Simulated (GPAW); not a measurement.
AlNH$_{4}$SO: calculation of the molecule and its ions

AlNH$_{4}$SO, SMILES [NH2][Al]([OH])[SH], computed with RPBE/real-space grid, scalar-relativistic datasets (GPAW 26.7.0).

The geometry comes from this level: PBE0-D4/def2-TZVP.

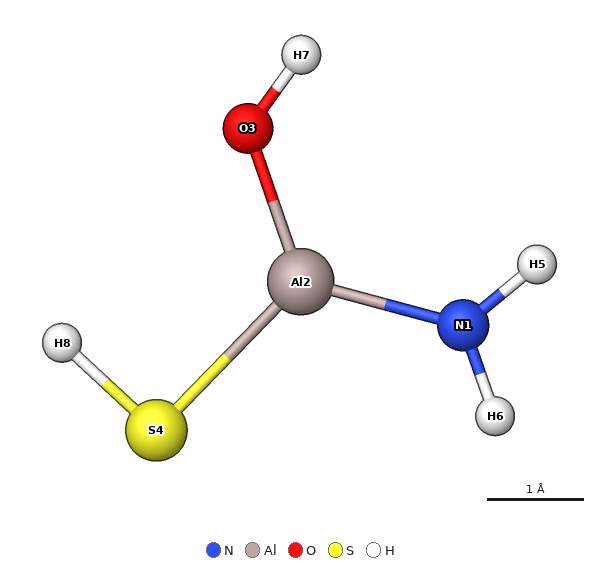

The input geometry (ball-and-stick view, seen on its broad side; atoms are numbered from 1 in the order of the input). Sticks mark near contacts. Bond lengths as drawn: Al–N 1.76 Å, Al–O 1.69 Å, Al–S 2.18 Å, H–N 1.01 Å, H–O 0.95 Å and H–S 1.34 Å.

## Input file (calc.py)
```python
from ase.io import read
from gpaw import GPAW

# Geometry
molecule = read('molecule.xyz')
molecule.center(vacuum=4.5)

energies = {}
for name, charge, unpaired in [('neutral', 0, 0), ('oxidised', 1, 1)]:
    molecule.set_initial_magnetic_moments([unpaired / len(molecule)] * len(molecule))
    calc = GPAW(mode='fd',
                charge=charge,
                h=0.18,
                symmetry='off',
                occupations={'name': 'fermi-dirac', 'width': 0.0, 'fixmagmom': unpaired > 0},
                xc='RPBE',
                maxiter=100,
                txt=f'{name}.txt')
    molecule.calc = calc
    energies[name] = molecule.get_potential_energy()
    print(f'{name:10} {energies[name]:12.5f} eV')

ip = energies['oxidised'] - energies['neutral']
print(f'Vertical IP             {ip:.3f} eV')
```

## File molecule.xyz
```
8

N     -0.448900     1.481100     0.151700
Al    -0.001700    -0.212600    -0.028900
O      1.598400    -0.763100    -0.074000
S     -1.566000    -1.717100    -0.210400
H      0.192800     2.250800     0.241800
H     -1.398500     1.814200     0.179400
H      2.372300    -0.208400    -0.005300
H     -0.656100    -2.701900    -0.310000
```

Machine: 1 thread of Arm Neoverse V2, 24 GiB of memory available, shared host.

Launch command:
```bash
python calc.py
```

## What the program printed
```
neutral       -38.99224 eV
oxidised      -29.97233 eV
Vertical IP             9.020 eV
```

## Results in brief

```tsv
quantity	value
outcome	converged
ionisation energy	9.02 eV
wall time	1.9 min
peak memory	1.4 GiB
```
